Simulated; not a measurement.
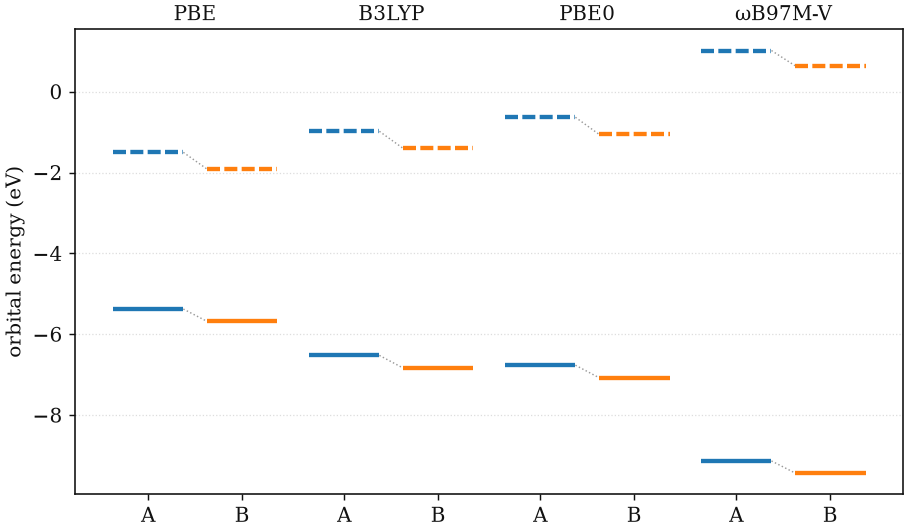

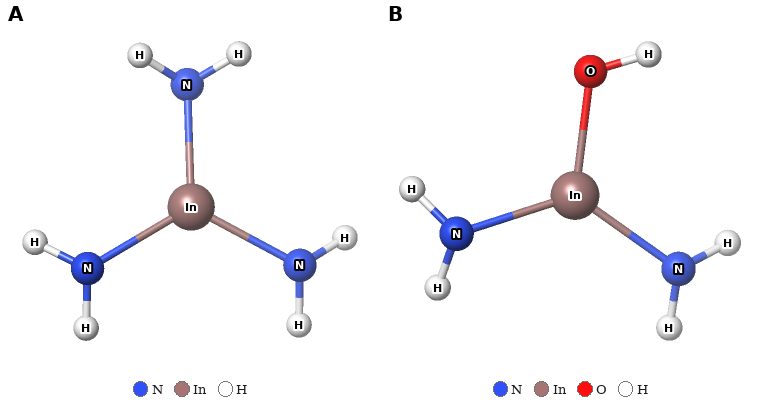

One change: A, InN₃H₆ (SMILES [NH2][In]([NH2])[NH2]), becomes B, InN₂H₅O (SMILES [NH2][In]([NH2])[OH]). NH₂ on In is replaced by OH. HOMO (solid) and LUMO (dashed) computed in def2-TZVPP at PBE0-D4/def2-TZVP geometries, both minima by their frequencies, gas phase. Empty levels above zero depend strongly on the basis.

What does the change do to HOMO and LUMO?

PBE: the HOMO falls by 0.30 eV, the LUMO falls by 0.41 eV, and the separation goes from 3.88 to 3.77 eV. B3LYP: the HOMO falls by 0.31 eV, the LUMO falls by 0.42 eV, and the separation goes from 5.54 to 5.43 eV. PBE0: the HOMO falls by 0.31 eV, the LUMO falls by 0.42 eV, and the separation goes from 6.13 to 6.02 eV. ωB97M-V: the HOMO falls by 0.30 eV, the LUMO falls by 0.37 eV, and the separation goes from 10.15 to 10.07 eV.

Do the functionals agree on the effect?

They agree on the direction for both levels; the HOMO shift lies between −0.31 and −0.30 eV and the LUMO shift between −0.42 and −0.37 eV, while the separations themselves differ by up to 6.3 eV between functionals.

Known limits of this run: core potentials past krypton; spin-orbit coupling is left out, and with In it can shift these values.
